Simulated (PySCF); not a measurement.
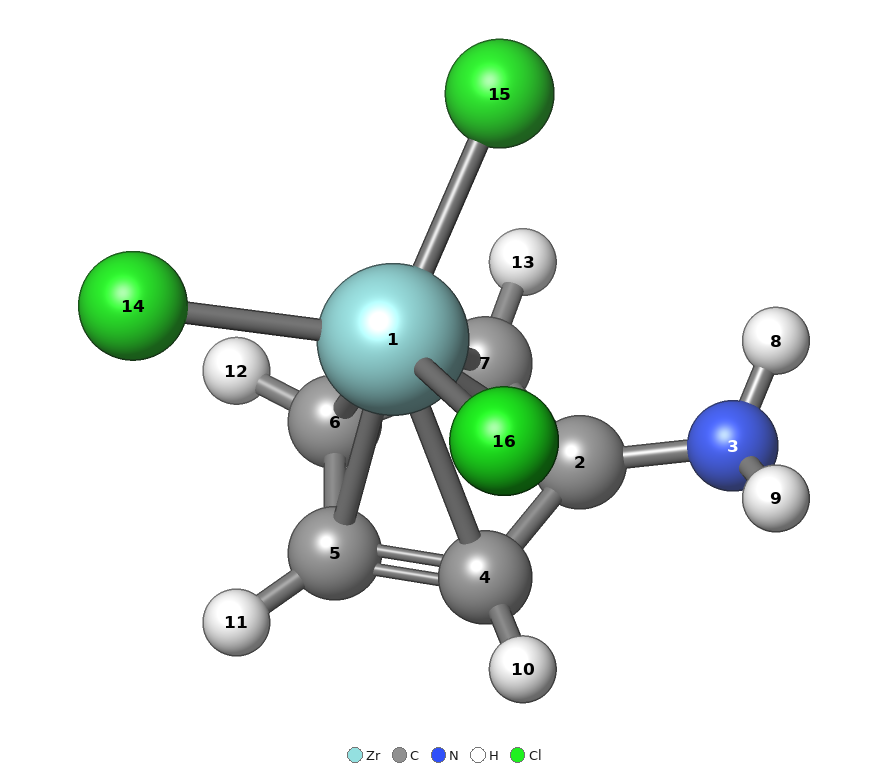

Charge 0, singlet. The computed structure is the end point of a PBE0-D3(BJ)/def2-SVP optimisation. No frequency run is at hand to confirm it as a minimum.

What are the angles Zr1–C2–C4, Zr1–C4–H10, Zr1–C5–C4, Zr1–C5–H11, C2–Zr1–Cl14, C2–N3–H9, C2–C4–H10, C4–Zr1–Cl14, C5–Zr1–C6, C5–Zr1–Cl14, C5–Zr1–Cl16, Cl14–Zr1–Cl15?

```tsv
angle	degrees
Zr1–C2–C4	71.6
Zr1–C4–H10	119.0
Zr1–C5–C4	73.8
Zr1–C5–H11	117.3
C2–Zr1–Cl14	144.4
C2–N3–H9	116.4
C2–C4–H10	125.5
C4–Zr1–Cl14	120.6
C5–Zr1–C6	33.3
C5–Zr1–Cl14	90.8
C5–Zr1–Cl16	107.4
Cl14–Zr1–Cl15	106.5
```

Time and hardware: the PBE0-D3(BJ)/def2-SVP geometry optimisation behind this (16 atoms in its input) took 14 min of wall time on one thread of Arm Neoverse V1, with a peak memory of 1.1 GiB. The host was shared with other jobs.
